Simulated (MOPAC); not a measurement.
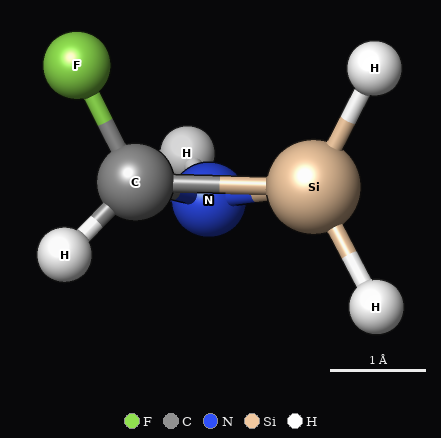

Fig. 1: The structure as given in the input (ball-and-stick view, seen at a tilt).

Property calculation of CH4FNSi

CH4FNSi, SMILES FC1N[SiH2]1, computed with AM1, closed shell, COSMO solvent ethanol (MOPAC 23.2.5).

The geometry comes from this level: GFN2-xTB.

The program's output
```
MOPAC v23.2.5
AM1 CALCULATION RESULTS

 *  AM1        - The AM1 Hamiltonian to be used
 *  EPS=24.9   - USE COSMO IMPLICIT SOLVATION MODEL
 *  1SCF       - DO 1 SCF AND THEN STOP
 *  THREADS=1  - MULTI-THREADING NOT USED
 *  AUX        - OUTPUT AUXILIARY INFORMATION
 *  DISP       - PRINT DISPERSION AND HYDROGEN BOND ENERGIES
 *  PI         - BONDS MATRIX, SPLIT INTO SIGMA-PI-DELL COMPONENTS, TO BE PRINTED
 *  PL         - MONITOR CONVERGENCE IN DENSITY MATRIX
DISP EPS=24.9 1SCF PL PI AM1 AUX(PRECISION=6) T=10M THREADS=1 SYMMETRY
 CH4FNSi
 FC1N[SiH2]1
  ATOM    CHEMICAL      BOND LENGTH      BOND ANGLE     TWIST ANGLE
 NUMBER    SYMBOL       (ANGSTROMS)      (DEGREES)       (DEGREES)
   (I)                     NA:I           NB:NA:I       NC:NB:NA:I       NA    NB    NC
     1       F          0.00000000       0.0000000       0.0000000        0     0     0
     2       C          1.38073800  *    0.0000000       0.0000000        1     0     0
     3       N          1.44306300  *  115.6373200  *    0.0000000        2     1     0
     4      Si          1.72234900  *   72.3051400  *  108.6478600  *     3     2     1
     5       H          1.08684200  *  107.5878300  * -131.1983400  *     2     1     3
     6       H          1.00680900  *  121.4787100  *   98.8321300  *     3     2     5
     7       H          1.44636400  *  110.4714100  * -130.5951000  *     4     3     6
     8       H          1.45060200  *  120.6010700  * -153.4020600  *     4     7     3

          CARTESIAN COORDINATES

    NO.       ATOM           X           Y           Z

     1         F          0.0000      0.0000      0.0000
     2         C          1.3807      0.0000      0.0000
     3         N          2.0051      1.3010      0.0000
     4        Si          2.2516      0.6020      1.5547
     5         H          1.7091     -0.6824     -0.7795
     6         H          1.5513      2.1019     -0.4077
     7         H          3.6492      0.2858      1.7513
     8         H          1.3908      0.8799      2.6887

           Empirical Formula: C H4 N F Si  =     8 atoms

      MOLECULAR POINT GROUP   :   C1

      RHF CALCULATION, NO. OF DOUBLY OCCUPIED LEVELS = 12

 ITERATION   1 PLS= 0.100E+01 0.000E+00 ENERGY     3152.927962 DELTAE 3052.9279620
 ITERATION   2 PLS= 0.111E+01 0.000E+00 ENERGY       21.182627 DELTAE-3131.7453347
 ITERATION   3 PLS= 0.905E-01 0.000E+00 ENERGY        0.661872 DELTAE  -20.5207549
 ITERATION   4 PLS= 0.662E-01 0.000E+00 ENERGY      -52.991623 DELTAE  -53.6534952
 ITERATION   5 PLS= 0.715E-02 0.000E+00 ENERGY      -17.164508 DELTAE   35.8271144
 ITERATION   6 PLS= 0.115E-01 0.000E+00 ENERGY      -17.794314 DELTAE   -0.6298056
 ITERATION   7 PLS= 0.607E-02 0.000E+00 ENERGY      -18.265540 DELTAE   -0.4712265
 ITERATION   8 PLS= 0.138E-02 0.000E+00 ENERGY      -18.006085 DELTAE    0.2594558
 ITERATION   9 PLS= 0.465E-03 0.000E+00 ENERGY      -18.007154 DELTAE   -0.0010698
 ITERATION  10 PLS= 0.241E-03 0.000E+00 ENERGY      -18.007982 DELTAE   -0.0008270
 ITERATION  11 PLS= 0.517E-04 0.000E+00 ENERGY      -18.007586 DELTAE    0.0003958
 ITERATION   1 PLS= 0.337E-04 0.000E+00 ENERGY      -21.973144 DELTAE -121.9731437
 ITERATION   2 PLS= 0.264E-01 0.000E+00 ENERGY      -22.271595 DELTAE   -0.2984516
 ITERATION   3 PLS= 0.142E-01 0.000E+00 ENERGY      -22.348609 DELTAE   -0.0770137
 ITERATION   4 PLS= 0.845E-02 0.000E+00 ENERGY      -22.455142 DELTAE   -0.1065331
 ITERATION   5 PLS= 0.153E-02 0.000E+00 ENERGY      -22.398707 DELTAE    0.0564349
 ITERATION   6 PLS= 0.973E-03 0.000E+00 ENERGY      -22.399780 DELTAE   -0.0010731
 ITERATION   7 PLS= 0.778E-03 0.000E+00 ENERGY      -22.402940 DELTAE   -0.0031598
 ITERATION   8 PLS= 0.147E-03 0.000E+00 ENERGY      -22.400762 DELTAE    0.0021778
 ITERATION   9 PLS= 0.720E-04 0.000E+00 ENERGY      -22.400766 DELTAE   -0.0000034

 -------------------------------------------------------------------------------
 DISP EPS=24.9 1SCF PL PI AM1 AUX(PRECISION=6) T=10M THREADS=1 SYMMETRY
 CH4FNSi
 FC1N[SiH2]1

     1SCF WAS SPECIFIED, SO BFGS WAS NOT USED
     SCF FIELD WAS ACHIEVED

                              AM1 CALCULATION

          FINAL HEAT OF FORMATION =        -22.40077 KCAL/MOL =     -93.72481 KJ/MOL

          TOTAL ENERGY            =     -22090.63051 KCAL/MOL = ELECTRONIC ENERGY + CORE-CORE REPULSION + SOLVATION ENERGY
          ENERGY OF ATOMS         =      22068.22974 KCAL/MOL
                              SUM =        -22.40077 KCAL/MOL
          DISPERSION ENERGY       =          0.00000 KCAL/MOL
                              SUM =        -22.40077 KCAL/MOL = FINAL HEAT OF FORMATION

          VAN DER WAALS AREA      =        109.41 SQUARE ANGSTROMS

          TOTAL ENERGY            =       -957.94040 EV
          ELECTRONIC ENERGY       =       -997.42333 EV
          CORE-CORE REPULSION     =         39.48293 EV

          DIELECTRIC ENERGY       =         -0.21284 EV
          COSMO AREA              =        109.41 SQUARE ANGSTROMS
          COSMO VOLUME            =         98.45 CUBIC ANGSTROMS

          IONIZATION POTENTIAL    =          9.590603 EV
          HOMO LUMO ENERGIES (EV) =         -9.591  0.135
          NO. OF FILLED LEVELS    =         12
          MOLECULAR WEIGHT        =         77.1332         POINT GROUP:  C1

          MOLECULAR DIMENSIONS (Angstroms)

            Atom       Atom       Distance
            H     7    F     1     4.05779
            H     8    H     5     3.58148
            H     6    H     5     2.36453

          SCF CALCULATIONS        =          2

          WALL-CLOCK TIME         =      0.016 SECONDS
          COMPUTATION TIME        =      0.014 SECONDS

  ATOM    CHEMICAL      BOND LENGTH      BOND ANGLE     TWIST ANGLE
 NUMBER    SYMBOL       (ANGSTROMS)      (DEGREES)       (DEGREES)
   (I)                     NA:I           NB:NA:I       NC:NB:NA:I       NA    NB    NC
     1       F          0.00000000       0.0000000       0.0000000        0     0     0
     2       C          1.38073800  *    0.0000000       0.0000000        1     0     0
     3       N          1.44306300  *  115.6373200  *    0.0000000        2     1     0
     4      Si          1.72234900  *   72.3051400  *  108.6478600  *     3     2     1
     5       H          1.08684200  *  107.5878300  * -131.1983400  *     2     1     3
     6       H          1.00680900  *  121.4787100  *   98.8321300  *     3     2     5
     7       H          1.44636400  *  110.4714100  * -130.5951000  *     4     3     6
     8       H          1.45060200  *  120.6010700  * -153.4020600  *     4     7     3

                             CARTESIAN COORDINATES

   1    F        0.000000000     0.000000000     0.000000000
   2    C        1.380738000     0.000000000     0.000000000
   3    N        2.005112501     1.300994736     0.000000000
   4   Si        2.251620705     0.602019997     1.554719942
   5    H        1.709146243    -0.682404351    -0.779549781
   6    H        1.551322357     2.101925688    -0.407735795
   7    H        3.649222706     0.285756974     1.751329118
   8    H        1.390761924     0.879861615     2.688727153

           Empirical Formula: C H4 N F Si  =     8 atoms

      MOLECULAR POINT GROUP   :   C1

                  EIGENVALUES
 -48.90762 -34.86828 -24.06814 -18.47764 -17.36717 -16.24506 -14.91335 -13.90212
 -13.17813 -12.34005 -10.91799  -9.59060   0.13517   1.32729   1.65280   1.87885
   3.92860   4.27774   4.59042   6.14428

              NET ATOMIC CHARGES AND DIPOLE CONTRIBUTIONS

  ATOM NO.   TYPE          CHARGE      No. of ELECS.   s-Pop       p-Pop
    1          F          -0.193009        7.1930     1.92113     5.27187
    2          C          -0.196013        4.1960     1.27341     2.92260
    3          N          -0.621342        5.6213     1.60341     4.01793
    4         Si           1.052898        2.9471     0.81366     2.13345
    5          H           0.134388        0.8656     0.86561
    6          H           0.212806        0.7872     0.78719
    7          H          -0.187996        1.1880     1.18800
    8          H          -0.201732        1.2017     1.20173
 DIPOLE           X         Y         Z       TOTAL
 POINT-CHG.     2.149    -0.241     2.756     3.503
 HYBRID        -1.093     0.557    -0.907     1.525
 SUM            1.056     0.316     1.849     2.153

          ATOMIC ORBITAL ELECTRON POPULATIONS

     Atom    s        px        py        pz
    1  F   1.92113   1.32610   1.96700   1.97877
    2  C   1.27341   0.77052   0.97277   1.17932
    3  N   1.60341   1.54219   1.08935   1.38639
    4 Si   0.81366   0.76388   0.71150   0.65806
    5  H   0.86561
    6  H   0.78719
    7  H   1.18800
    8  H   1.20173

          SIGMA-PI BOND-ORDER MATRIX

                 S-SIGMA    P-SIGMA      P-PI     S-SIGMA    P-SIGMA      P-PI
                  F  1       F  1       F  1       C  2       C  2       C  2
------------------------------------------------------------------------------
 S-SIGMA  F  1   0.101095
 P-SIGMA  F  1   0.000000   0.871087
   P-PI   F  1   0.000000   0.000000   0.078802
 S-SIGMA  C  2   0.008271   0.156221   0.000835   0.892198
 P-SIGMA  C  2   0.087691   0.646317   0.000272   0.000000   2.529220
   P-PI   C  2   0.000357   0.002065   0.046588   0.000000   0.000000   0.331068
 S-SIGMA  N  3   0.000056   0.001102   0.006247   0.007873   0.123705   0.009001
 P-SIGMA  N  3   0.000822   0.033666   0.001406   0.158256   0.572387   0.036352
   P-PI   N  3   0.001385   0.002120   0.005122   0.011460   0.022666   0.064976
 S-SIGMA Si  4   0.000042   0.001969   0.003162   0.036239   0.081221   0.034591
 P-SIGMA Si  4   0.001799   0.002174   0.003995   0.158376   0.243142   0.094788
   P-PI  Si  4   0.000075   0.009966   0.004251   0.041226   0.120486   0.034369
 S-SIGMA  H  5   0.000037   0.014455   0.001249   0.310979   0.619150   0.001656
 S-SIGMA  H  6   0.000095   0.000040   0.005006   0.002035   0.010749   0.003144
 S-SIGMA  H  7   0.000463   0.000963   0.000656   0.000427   0.000216   0.002880
 S-SIGMA  H  8   0.000003   0.000030   0.000012   0.000001   0.001218   0.000303

                 S-SIGMA    P-SIGMA      P-PI     S-SIGMA    P-SIGMA      P-PI
                  N  3       N  3       N  3      Si  4      Si  4      Si  4
------------------------------------------------------------------------------
 S-SIGMA  N  3   0.562485
 P-SIGMA  N  3   0.000000   2.021907
   P-PI   N  3   0.000000   0.000000   0.310566
 S-SIGMA Si  4   0.027394   0.119484   0.024472   0.948439
 P-SIGMA Si  4   0.149787   0.302484   0.056836   0.000000   2.273684
   P-PI  Si  4   0.018489   0.085504   0.102350   0.000000   0.000000   0.448457
 S-SIGMA  H  5   0.002275   0.004129   0.001319   0.000099   0.004509   0.020051
 S-SIGMA  H  6   0.213143   0.694535   0.001796   0.000393   0.008770   0.008866
 S-SIGMA  H  7   0.001166   0.001800   0.006936   0.303640   0.633971   0.002260
 S-SIGMA  H  8   0.002246   0.011084   0.009128   0.315734   0.613055   0.000563

                 S-SIGMA    S-SIGMA    S-SIGMA    S-SIGMA
                  H  5       H  6       H  7       H  8
------------------------------------------------------
 S-SIGMA  H  5   0.981940
 S-SIGMA  H  6   0.001034   0.954713
 S-SIGMA  H  7   0.000058   0.004672   0.964657
 S-SIGMA  H  8   0.000942   0.000437   0.004549   0.959304

 *                    *
 * JOB ENDED NORMALLY *
 *                    *

 TOTAL JOB TIME:             0.02 SECONDS

 == MOPAC DONE ==
```

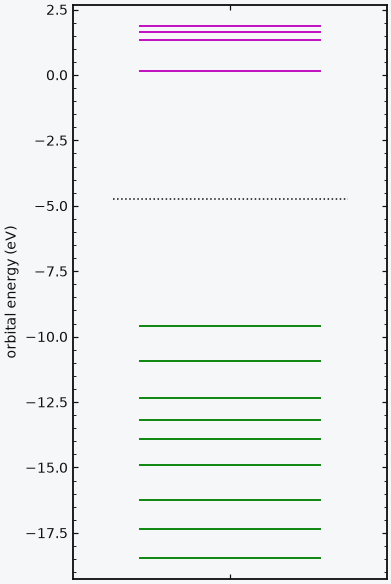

Fig. 2: Orbital energies near the frontier; the dotted line parts filled from empty levels, and levels within 0.02 eV of each other stand side by side. Highest filled −9.59 eV, lowest empty 0.14 eV, 9.73 eV apart.

This output came from the following input.

Input file (job.mop)
```
DISP EPS=24.9 1SCF PL PI AM1 AUX(PRECISION=6) T=10M THREADS=1
CH4FNSi
FC1N[SiH2]1
F
C 1 r2
N 2 r3 1 a3
Si 3 r4 2 a4 1 d4
H 2 r5 1 a5 3 d5
H 3 r6 2 a6 5 d6
H 4 r7 3 a7 6 d7
H 4 r8 7 a8 3 d8

r2 1.380738
r3 1.443063
a3 115.637320
r4 1.722349
a4 72.305140
d4 108.647860
r5 1.086842
a5 107.587830
d5 -131.198340
r6 1.006809
a6 121.478710
d6 98.832130
r7 1.446364
a7 110.471410
d7 -130.595100
r8 1.450602
a8 120.601070
d8 -153.402060
```

Run as:
```bash
mopac job.mop
```

Results in brief

```csv
quantity,value
outcome,converged
total energy,−35.203660 hartree
dispersion energy,0.000000 hartree
heat of formation,−22.40 kcal/mol
basis functions,20
HOMO,−9.59 eV
LUMO,0.14 eV
dipole moment,2.15 D
hardware,"1 thread of Arm Neoverse N1, 98 GiB of memory available, shared host"
peak memory,0.12 GiB
```

MOPAC's energies along a path are heats of formation.
